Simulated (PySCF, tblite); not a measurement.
# C3H4O2, a complex of two parts: NMR shifts, interaction energy, infrared bands, spin-spin couplings and core binding energies

What NMR shifts, interaction energy, infrared bands, spin-spin couplings and core binding energies should one expect for `O=CO` with `C#C`?

Programs: tblite 0.8.0 and PySCF 2.14.0. All values are calculated, for the isolated system unless a continuum is named. Atoms count from 0, parts from 1.

## 1. Starting point

9 atoms, charge 0, multiplicity 1; geometry: rigid parts in contact. Parts: 1 = atoms 0–4, `O=CO`, charge 0; 2 = atoms 5–8, `C#C`, charge 0.

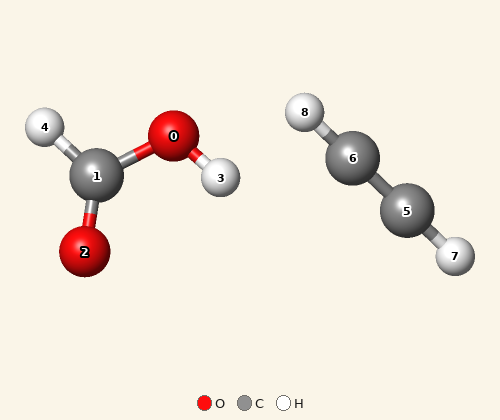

The starting geometry (oxygen red, carbon grey, hydrogen white), atoms numbered.

## 2. Docking the parts with GFN2-xTB

What the job is given:

```
{"job": {"kind": "dock", "xc": "GFN2-xTB", "basis": "xTB"}, "charge": 0, "multiplicity": 1, "parts": [{"atoms": "0-4", "charge": 0, "multiplicity": 1}, {"atoms": "5-8", "charge": 0, "multiplicity": 1}]}
O      0.790776    -0.526737     0.049768
C     -0.419979    -0.001165    -0.027736
O     -0.670841     1.164802    -0.038869
H      1.468340     0.169480     0.097742
H     -1.168296    -0.806380    -0.080905
C      4.386638     1.034587    -0.474051
C      3.668435     0.259673    -1.029718
H      5.018029     1.716014     0.014726
H      3.037061    -0.421811    -1.518438
```

Method: GFN2-xTB search for minima from random contacts, gas phase.

Run with:

```
$ OMP_NUM_THREADS=1 python cluster_run.py task.json out
```

One launch serves the whole session: the jobs run in the order shown.

The log of the run:

```text
step      E/eV     max force
  0    -448.78410    0.152
  1    -448.78446    0.126
  2    -448.78453    0.207
  3    -448.78492    0.064
  4    -448.78525    0.090
  5    -448.78548    0.095
  6    -448.78564    0.042
  7    -448.78579    0.036
  8    -448.78585    0.041
  9    -448.78595    0.033
 10    -448.78605    0.033
 11    -448.78623    0.054
 12    -448.78652    0.076
 13    -448.78703    0.097
 14    -448.78783    0.123
 15    -448.78916    0.158
 16    -448.79142    0.199
 17    -448.79516    0.225
 18    -448.80050    0.207
 19    -448.80401    0.262
 20    -448.79811    0.727
 21    -448.80719    0.244
 22    -448.80838    0.122
 23    -448.81009    0.093
 24    -448.81435    0.439
 25    -448.81769    0.265
 26    -448.81958    0.446
 27    -448.82158    0.204
 28    -448.82259    0.154
 29    -448.82312    0.234
 30    -448.82451    0.260
 31    -448.83029    0.260
 32    -448.83186    0.183
 33    -448.83206    0.501
 34    -448.83399    0.063
 35    -448.83466    0.055
 36    -448.83471    0.464
 37    -448.83647    0.131
 38    -448.83738    0.087
 39    -448.84013    0.390
 40    -448.84284    0.092
 41    -448.84792    0.305
 42    -448.85513    0.604
 43    -448.85640    1.006
 44    -448.86450    0.435
 45    -448.86784    0.284
 46    -448.87156    0.221
 47    -448.87291    0.330
 48    -448.87522    0.260
 49    -448.87682    0.199
 50    -448.87877    0.341
 51    -448.87960    0.169
 52    -448.88028    0.160
 53    -448.88194    0.174
 54    -448.88244    0.106
 55    -448.88283    0.101
 56    -448.88356    0.078
 57    -448.88405    0.085
 58    -448.88450    0.067
 59    -448.88476    0.050
 60    -448.88497    0.031
 61    -448.88510    0.035
 62    -448.88518    0.031
 63    -448.88526    0.035
 64    -448.88536    0.030
 65    -448.88547    0.036
 66    -448.88557    0.037
 67    -448.88566    0.037
 68    -448.88581    0.048
 69    -448.88607    0.064
 70    -448.88655    0.085
 71    -448.88720    0.114
 72    -448.88791    0.113
 73    -448.88851    0.070
 74    -448.88889    0.065
 75    -448.88924    0.057
 76    -448.88959    0.100
 77    -448.89007    0.100
 78    -448.89062    0.104
 79    -448.89172    0.109
 80    -448.89250    0.120
 81    -448.89289    0.124
 82    -448.89321    0.050
 83    -448.89335    0.046
 84    -448.89372    0.053
 85    -448.89397    0.066
 86    -448.89413    0.043
 87    -448.89417    0.032
 88    -448.89422    0.026
 89    -448.89426    0.031
 90    -448.89429    0.024
 91    -448.89432    0.020
 92    -448.89434    0.008

distinct minima (kcal/mol above the one taken): 0.00 2.62
by PBE0-D3(BJ)/def2-SVP single points: 0.00 4.17
binding energy -4.257 kcal/mol
```

Relaxation path:

```tsv
step	energy from step 0 (eV)	largest force (eV/Å)
0	0.0000	0.1525
3	-0.0008	0.0641
6	-0.0015	0.0418
9	-0.0018	0.0329
12	-0.0024	0.0762
15	-0.0051	0.1583
18	-0.0164	0.2069
21	-0.0231	0.2432
24	-0.0302	0.4390
27	-0.0375	0.2041
30	-0.0404	0.2593
33	-0.0480	0.5009
36	-0.0506	0.4647
39	-0.0560	0.3903
42	-0.0710	0.6041
45	-0.0837	0.2847
48	-0.0911	0.2600
51	-0.0955	0.1683
54	-0.0983	0.1057
57	-0.0999	0.0851
60	-0.1009	0.0307
63	-0.1012	0.0353
66	-0.1015	0.0375
69	-0.1020	0.0633
72	-0.1038	0.1133
75	-0.1051	0.0566
78	-0.1065	0.1044
81	-0.1088	0.1237
84	-0.1096	0.0521
87	-0.1101	0.0314
90	-0.1102	0.0241
92	-0.1102	0.0081
```

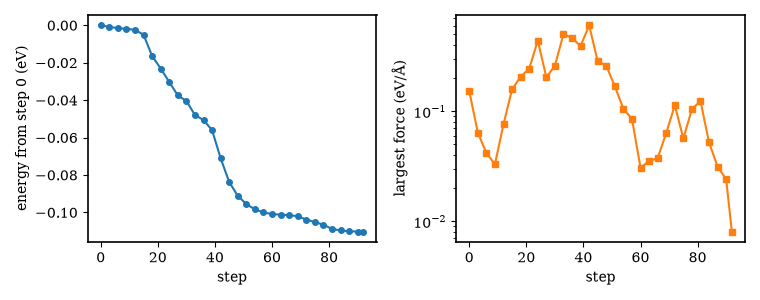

Energy and force, step by step.

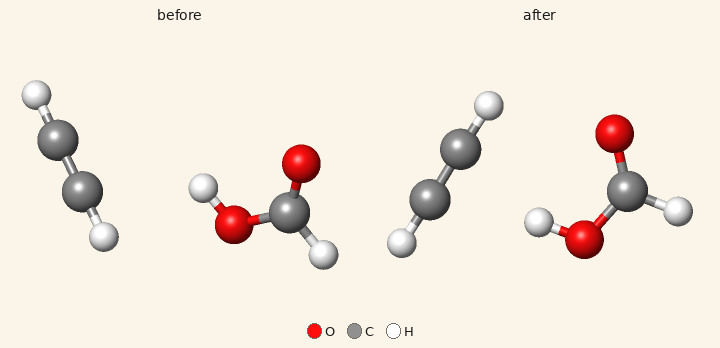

The geometry before (left) and after (right).

Distances of close pairs at the start and the end, largest changes first:

```tsv
bond	before (Å)	after (Å)	change (Å)
O0–H3	0.973	0.985	+0.012
O0–C1	1.322	1.316	-0.006
C5–C6	1.194	1.196	+0.003
C1–O2	1.193	1.195	+0.003
C5–H7	1.050	1.052	+0.002
C1–H4	1.101	1.102	+0.001
C6–H8	1.050	1.051	+0.001
```

Contacts between the parts in the structure taken on (a selection, picked against the atoms' radii; other short pairs can be missing):

```tsv
atoms	distance (Å)	kind (by distance and angle)	angle (°)
H3···C5	2.17	inside the van der Waals sum	–
```

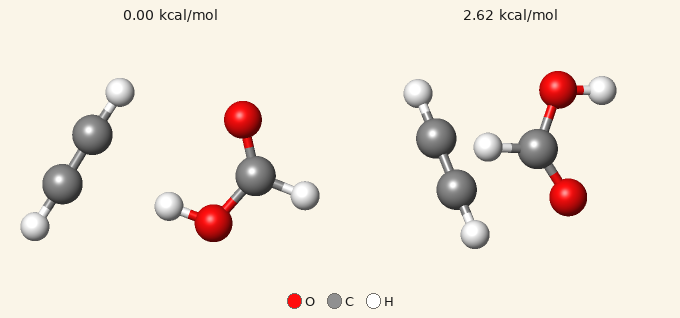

The minima found from 6 starts, with xTB energies counted from the lowest.

## 3. Geometry optimisation at PBE0-D3(BJ)/def2-SVPD

What the job is given:

```
{"job": {"xc": "PBE0", "basis": "def2-SVPD", "d3": "d3bj", "grid": 2, "kind": "geom", "shake": 0.01}, "charge": 0, "multiplicity": 1, "parts": [{"atoms": "0-4", "charge": 0, "multiplicity": 1}, {"atoms": "5-8", "charge": 0, "multiplicity": 1}]}
O      0.752808    -0.695118    -0.383183
C      0.014599     0.260517     0.202918
O      0.402727     1.331359     0.549475
H      1.695998    -0.371436    -0.520065
H     -1.021531    -0.084511     0.324122
C      3.341476     1.006809    -0.518270
C      3.810214     0.050495    -1.083801
H      2.933242     1.827881    -0.020144
H      4.224878    -0.760681    -1.567082
```

The log of the run:

```text
step   0  E = -266.61302223  max force = 0.029802
step   1  E = -266.61655008  max force = 0.008587
step   2  E = -266.61665376  max force = 0.005155
step   3  E = -266.61647040  max force = 0.011782
step   4  E = -266.61676875  max force = 0.000829
step   5  E = -266.61678062  max force = 0.001091
step   6  E = -266.61679620  max force = 0.000915
step   7  E = -266.61680114  max force = 0.000290
optimisation converged
```

Wall time 92 s (1 thread of Arm Neoverse N1, shared host); peak memory 0.57 GiB.

Step by step: (the energy doesn't fall at every step)

```tsv
step	energy from step 0 (eV)	largest force component (eV/Å)
0	0.0000	1.5325
1	-0.0960	0.4416
2	-0.0988	0.2651
3	-0.0938	0.6059
4	-0.1019	0.0426
5	-0.1023	0.0561
6	-0.1027	0.0471
7	-0.1028	0.0149
```

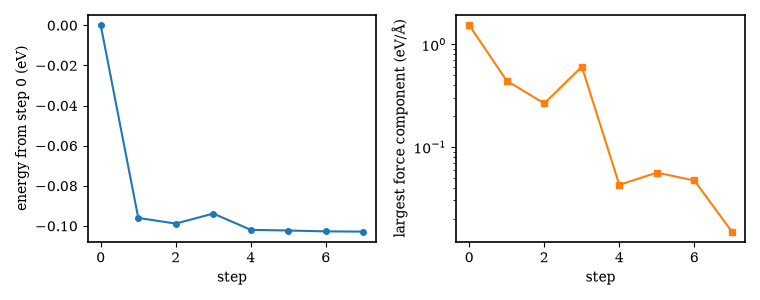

Energy and force, step by step.

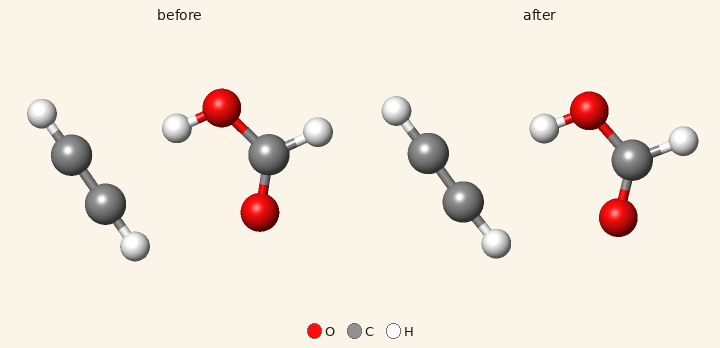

Before and after, at one scale.

Close pairs (by a distance rule), those that changed most:

```tsv
bond	before (Å)	after (Å)	change (Å)
C6–H8	1.031	1.074	+0.043
C5–H7	1.044	1.077	+0.033
O0–H3	1.007	0.978	-0.028
O0–C1	1.342	1.325	-0.017
C1–O2	1.191	1.202	+0.011
C1–H4	1.099	1.107	+0.008
C5–C6	1.206	1.210	+0.004
```

The final coordinates are the input of the step that follows.

```tsv
at the end point	value
point group (found at 0.08 Å tolerance)	Cs
rotational constants (GHz, main isotopes)	10.192, 2.505, 2.011
dipole moment (D)	1.68
```

Contacts at the end point (a selection, picked against the atoms' radii; other short pairs can be missing):

```tsv
atoms	distance (Å)	kind (by distance and angle)	angle (°)
H3···C5	2.22	inside the van der Waals sum	–
```

Against the parts relaxed at this level the binding energy is -6.13 kcal/mol, without counterpoise.

## 4. NMR shieldings: PBE0/pcSseg-2

What the job is given:

```
{"job": {"kind": "nmr", "xc": "PBE0", "basis": "pcSseg-2"}, "charge": 0, "multiplicity": 1, "parts": [{"atoms": "0-4", "charge": 0, "multiplicity": 1}, {"atoms": "5-8", "charge": 0, "multiplicity": 1}]}
O      0.611527    -0.578001    -0.467330
C     -0.040019     0.427307     0.098884
O      0.448384     1.468953     0.446885
H      1.555489    -0.338354    -0.560666
H     -1.112701     0.177702     0.211712
C      3.415662     0.866296    -0.429386
C      3.909086    -0.088978    -0.985007
H      2.932225     1.694017     0.061103
H      4.364143    -0.927577    -1.479066
```

Level: GIAO PBE0/pcSseg-2 NMR shielding, non-relativistic, gas phase.

The log of the run:

```text
coarse grid: 7912 points
cycle   1  E = -266.7505466600  dE =  6.276e-01  |g| = 9.254e-01  |ddm| = 2.102e+00
cycle   2  E = -266.4408158026  dE =  3.097e-01  |g| = 1.591e+00  |ddm| = 1.375e+00
cycle   3  E = -266.8921578124  dE = -4.513e-01  |g| = 2.923e-01  |ddm| = 1.042e+00
cycle   4  E = -266.9071372531  dE = -1.498e-02  |g| = 8.669e-02  |ddm| = 1.732e-01
cycle   5  E = -266.9083092641  dE = -1.172e-03  |g| = 2.466e-02  |ddm| = 4.609e-02
cycle   6  E = -266.9084247706  dE = -1.155e-04  |g| = 1.013e-02  |ddm| = 2.273e-02
cycle   7  E = -266.9084475473  dE = -2.278e-05  |g| = 3.504e-03  |ddm| = 8.119e-03
cycle   8  E = -266.9084503984  dE = -2.851e-06  |g| = 4.481e-04  |ddm| = 2.760e-03
final grid: 77528 points
cycle   9  E = -266.9041310943  dE = -6.223e-05  |g| = 8.473e-03  |ddm| = 5.009e-02
cycle  10  E = -266.9041114686  dE =  1.963e-05  |g| = 1.357e-02  |ddm| = 1.129e-02
cycle  11  E = -266.9041435592  dE = -3.209e-05  |g| = 1.955e-03  |ddm| = 6.968e-03
cycle  12  E = -266.9041442625  dE = -7.033e-07  |g| = 5.378e-04  |ddm| = 1.360e-03
cycle  13  E = -266.9041443069  dE = -4.444e-08  |g| = 1.710e-04  |ddm| = 3.851e-04
cycle  14  E = -266.9041443129  dE = -5.997e-09  |g| = 5.572e-05  |ddm| = 1.396e-04
cycle  15  E = -266.9041443136  dE = -6.742e-10  |g| = 2.154e-05  |ddm| = 4.803e-05
converged SCF energy = -266.9041443136

GIAO shielding tensors (ppm)
atom      isotropic    diamagn.    paramagn.     s11        s22        s33       span
  0 O      108.128     394.322    -286.194    -62.840    173.034    214.190    277.030
  1 C       13.409     252.389    -238.980    -89.210     53.510     75.926    165.136
  2 O     -100.120     397.237    -497.356   -357.260   -210.826    267.727    624.987
  3 H       22.125      36.799     -14.674     14.600     16.821     34.955     20.355
  4 H       23.350      30.688      -7.338     19.724     23.454     26.872      7.148
  5 C       98.689     261.132    -162.443      2.760     16.886    276.419    273.659
  6 C      105.116     264.449    -159.333     23.042     24.007    268.297    245.255
  7 H       28.640      30.630      -1.990     22.052     25.369     38.497     16.445
  8 H       29.575      31.711      -2.136     24.322     24.821     39.583     15.261

== part 1 alone, relaxed ==
coarse grid: 4504 points
cycle   1  E = -189.5064281923  dE =  5.235e-01  |g| = 8.808e-01  |ddm| = 1.500e+00
cycle   2  E = -189.1716071833  dE =  3.348e-01  |g| = 1.605e+00  |ddm| = 1.205e+00
cycle   3  E = -189.6337010974  dE = -4.621e-01  |g| = 2.699e-01  |ddm| = 8.979e-01
cycle   4  E = -189.6460683115  dE = -1.237e-02  |g| = 7.425e-02  |ddm| = 1.378e-01
cycle   5  E = -189.6469736541  dE = -9.053e-04  |g| = 1.256e-02  |ddm| = 3.215e-02
cycle   6  E = -189.6470045961  dE = -3.094e-05  |g| = 3.358e-03  |ddm| = 8.149e-03
cycle   7  E = -189.6470067323  dE = -2.136e-06  |g| = 7.090e-04  |ddm| = 2.072e-03
final grid: 44368 points
cycle   8  E = -189.6404883845  dE = -3.171e-05  |g| = 8.442e-03  |ddm| = 1.784e-02
cycle   9  E = -189.6404605655  dE =  2.782e-05  |g| = 1.510e-02  |ddm| = 9.165e-03
cycle  10  E = -189.6404999438  dE = -3.938e-05  |g| = 1.761e-03  |ddm| = 6.568e-03
cycle  11  E = -189.6405004916  dE = -5.479e-07  |g| = 2.839e-04  |ddm| = 8.169e-04
cycle  12  E = -189.6405005039  dE = -1.230e-08  |g| = 7.251e-05  |ddm| = 1.338e-04
cycle  13  E = -189.6405005050  dE = -1.084e-09  |g| = 1.152e-05  |ddm| = 4.793e-05
cycle  14  E = -189.6405005050  dE = -2.524e-11  |g| = 1.557e-06  |ddm| = 7.474e-06
converged SCF energy = -189.6405005050

GIAO shielding tensors (ppm)
atom      isotropic    diamagn.    paramagn.     s11        s22        s33       span
  0 O      117.823     389.661    -271.837    -48.118    152.236    249.353    297.471
  1 C       16.761     249.111    -232.350    -91.146     62.137     79.291    170.437
  2 O     -110.144     395.588    -505.732   -364.164   -226.579    260.310    624.474
  3 H       25.324      31.105      -5.780     20.705     23.226     32.042     11.336
  4 H       23.400      28.078      -4.677     20.136     23.561     26.503      6.367

== part 2 alone, relaxed ==
coarse grid: 3416 points
cycle   1  E = -77.2289655040  dE =  9.588e-02  |g| = 3.220e-01  |ddm| = 1.410e+00
cycle   2  E = -77.2332718566  dE = -4.306e-03  |g| = 2.836e-01  |ddm| = 4.127e-01
cycle   3  E = -77.2544805115  dE = -2.121e-02  |g| = 1.524e-02  |ddm| = 2.582e-01
cycle   4  E = -77.2545424718  dE = -6.196e-05  |g| = 1.886e-03  |ddm| = 2.956e-02
cycle   5  E = -77.2545431403  dE = -6.685e-07  |g| = 7.695e-05  |ddm| = 3.434e-03
final grid: 33160 points
cycle   6  E = -77.2566732920  dE = -2.499e-05  |g| = 3.098e-03  |ddm| = 3.069e-02
cycle   7  E = -77.2566738348  dE = -5.429e-07  |g| = 2.805e-03  |ddm| = 6.449e-03
cycle   8  E = -77.2566759476  dE = -2.113e-06  |g| = 1.928e-04  |ddm| = 3.018e-03
cycle   9  E = -77.2566759381  dE =  9.416e-09  |g| = 2.638e-04  |ddm| = 2.920e-04
cycle  10  E = -77.2566759558  dE = -1.766e-08  |g| = 1.804e-05  |ddm| = 1.720e-04
cycle  11  E = -77.2566759559  dE = -7.090e-11  |g| = 4.758e-07  |ddm| = 9.795e-06
converged SCF energy = -77.2566759559

GIAO shielding tensors (ppm)
atom      isotropic    diamagn.    paramagn.     s11        s22        s33       span
  0 C      107.590     261.551    -153.961     21.844     21.844    279.084    257.240
  1 C      107.592     261.550    -153.959     21.845     21.846    279.084    257.239
  2 H       29.920      31.104      -1.185     24.818     24.818     40.123     15.306
  3 H       29.920      31.105      -1.185     24.818     24.818     40.124     15.306
```

It took 51 s on 1 thread of Arm Neoverse N1, shared host; peak memory 0.82 GiB.

No reference compound was run at this level, so shieldings alone are listed.

```tsv
atoms	environment	σ (ppm)
C1	carbon bonded to 2 O, H	13.4
C5	carbon bonded to C, H	98.7
C6	carbon bonded to C, H	105.1
H3	hydrogen on an oxygen bonded to C	22.13
H4	hydrogen on a carbon bonded to 2 O	23.35
H7	hydrogen on a carbon bonded to C	28.64
H8	hydrogen on a carbon bonded to C	29.58
O2	oxygen bonded to C	-100.1
O0	oxygen bonded to C, H	108.1
```

The run also stored atomic charges by several schemes (e):

```tsv
atoms	Mulliken	IAO	Hirshfeld	ESP fit
O0	-0.31	-0.48	-0.18	-0.58
C1	0.43	0.42	0.18	0.61
O2	-0.43	-0.47	-0.26	-0.55
C5	-0.05	-0.20	-0.07	-0.27
C6	-0.08	-0.22	-0.08	-0.30
```

Hirshfeld charges:

```tsv
atom	value (e)
O0	-0.18
C1	0.18
O2	-0.26
H3	0.14
H4	0.07
C5	-0.07
C6	-0.08
H7	0.10
H8	0.11
```

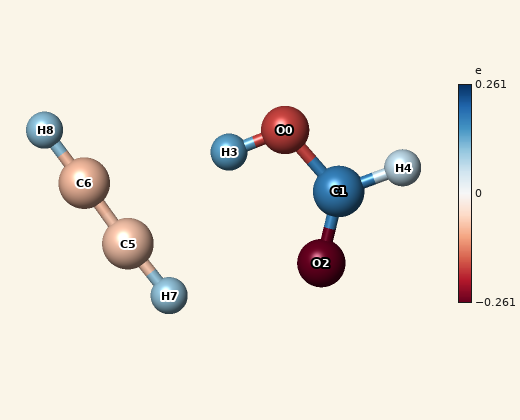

Hirshfeld charges, as colours on the atoms.

Mayer bond orders: O0–C1 1.17, C1–O2 1.95, C5–C6 2.68.

Against the parts alone, each relaxed by itself:

```tsv
atom	σ alone (ppm)	σ in the cluster	shift on binding (ppm)
O2	-110.14	-100.12	-10.02
O0	117.82	108.13	+9.70
C5	107.59	98.69	+8.90
C1	16.76	13.41	+3.35
C6	107.59	105.12	+2.48
H3	25.32	22.13	+3.20
H7	29.92	28.64	+1.28
H8	29.92	29.58	+0.34
H4	23.40	23.35	+0.05
```

(Continued in part 2 of 3.)
